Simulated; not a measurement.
# AlO (oxoaluminum): UBHLYP/6-31G

Aim: the vertical doublet–quartet gap of AlO (oxoaluminum) at UBHLYP/6-31G, from 2 runs. 

The calculation is run with an electronic-structure code.

48 further runs of the same task are left out: 2 that didn't finish, 46 set aside as unsound or not needed.

## 1. The system as given

AlO: 2 atoms, total charge 0, spin state doublet. SMILES: `[O]=[Al]`. The coordinates come from a PBE0-D4/def2-TZVP relaxation.

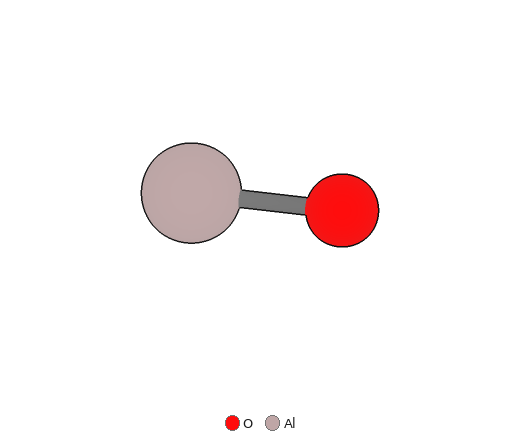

The structure, seen from a chosen angle (oxygen red, aluminium light grey).

## 2. The energy at UBHLYP/6-31G

Contents of molecule.yaml:

```yaml
crystal:
  periodic: [false, false, false]
  atoms:
    - symbol: O
      position_ang: [0.000000, -0.000000, -0.024920]
    - symbol: Al
      position_ang: [-0.000000, 0.000000, 1.594970]
basis:
  gaussian: {orbitals: 6-31G}
accuracy: high
magnetization: {spin_polarized: true, initial_magnetization: 1}
hamiltonian: {xc: {name: BHLYP}}
```

Launch:

```
$ dft run molecule.yaml --threads 1 --pin off --max-ram 3480MiB --events-out events.jsonl --progress --plain --runs-dir runs
```

Output:

```text
Warning: RAYON_NUM_THREADS=1 ignored (pool sized by the plan → 1); use --threads N
Functional definition: BHLYP
  name "BHLYP"
  parameter a = 0.5
  exchange = (1 - a)*b88_x + a*exact_x
  correlation = lyp_c
414 factors; integrals over basis functions are off by at most 2.8e-9 eV
mean field evaluation 1: about -8629.9552 eV, gradient 4.5e1 eV
mean field evaluation 2: about -8524.5045 eV, gradient 1.2e2 eV
mean field evaluation 4: about -8639.7866 eV, gradient 1.3e0 eV
mean field evaluation 8: about -8639.9166 eV, gradient 6.9e-2 eV
mean field evaluation 16: about -8639.9589 eV, gradient 8.3e-4 eV
mean field evaluation 32: about -8639.5694 eV, gradient 4.4e0 eV
mean field -8639.95887846 eV, -317.5126324089 hartree, gradient 2.9e-8 eV, S^2 0.769068; 1 other end points of the search recorded, 0 dependent functions left out
reference -8639.95889636 eV, -317.5126330669 hartree; 11, 10 occupied and 11, 12 virtual orbitals, 414 factors
Total energy: -8639.95889636 eV, -317.5126330669 hartree
```

Wall time 1.6 s (1 thread of Intel Xeon Platinum 8488C (Sapphire Rapids), shared host); peak memory 0.12 GiB.

## 3. The quartet at the same level

Contents of molecule.yaml:

```yaml
basis:
  gaussian: {orbitals: 6-31G}
crystal:
  periodic: [false, false, false]
  atoms:
    - {symbol: O, position_ang: [0.000000, -0.000000, -0.024920]}
    - {symbol: Al, position_ang: [-0.000000, 0.000000, 1.594970]}
magnetization: {spin_polarized: true, initial_magnetization: 3}
hamiltonian: {xc: {name: BHLYP}}
accuracy: high
```

Launch:

```
$ dft run molecule.yaml --threads 1 --pin off --max-ram 3480MiB --events-out events.jsonl --progress --plain --runs-dir runs
```

Output:

```text
Warning: RAYON_NUM_THREADS=1 ignored (pool sized by the plan → 1); use --threads N
Functional definition: BHLYP
  name "BHLYP"
  parameter a = 0.5
  exchange = (1 - a)*b88_x + a*exact_x
  correlation = lyp_c
414 factors; integrals over basis functions are off by at most 2.8e-9 eV
mean field evaluation 1: about -8635.0077 eV, gradient 1.6e1 eV
mean field evaluation 2: about -8634.7879 eV, gradient 1.8e1 eV
mean field evaluation 4: about -8636.1717 eV, gradient 4.3e-1 eV
mean field evaluation 8: about -8636.2294 eV, gradient 3.6e-2 eV
mean field evaluation 16: about -8636.2294 eV, gradient 3.0e-6 eV
mean field evaluation 32: about -8636.5091 eV, gradient 2.1e-1 eV
mean field -8636.51074053 eV, -317.3859156771 hartree, gradient 1.5e-8 eV, S^2 3.753376; 4 other end points of the search recorded, 0 dependent functions left out
reference -8636.51075843 eV, -317.3859163351 hartree; 12, 9 occupied and 10, 13 virtual orbitals, 414 factors
Total energy: -8636.51075843 eV, -317.3859163351 hartree
```

It took 3.3 s on 1 thread of Intel Xeon Platinum 8488C (Sapphire Rapids), shared host; peak memory 0.13 GiB.

## 4. Outcome

At UBHLYP/6-31G:

| quantity | value |
| --- | --- |
| doublet: total energy | -317.51263 Eh |
| doublet: ⟨S²⟩ | 0.769 |
| quartet: total energy | -317.38592 Eh |
| quartet: ⟨S²⟩ | 3.753 |
| vertical energy of the quartet above the doublet | 3.448 eV |

In words: At this shape the quartet lies 3.45 eV (333 kJ/mol) above the doublet.
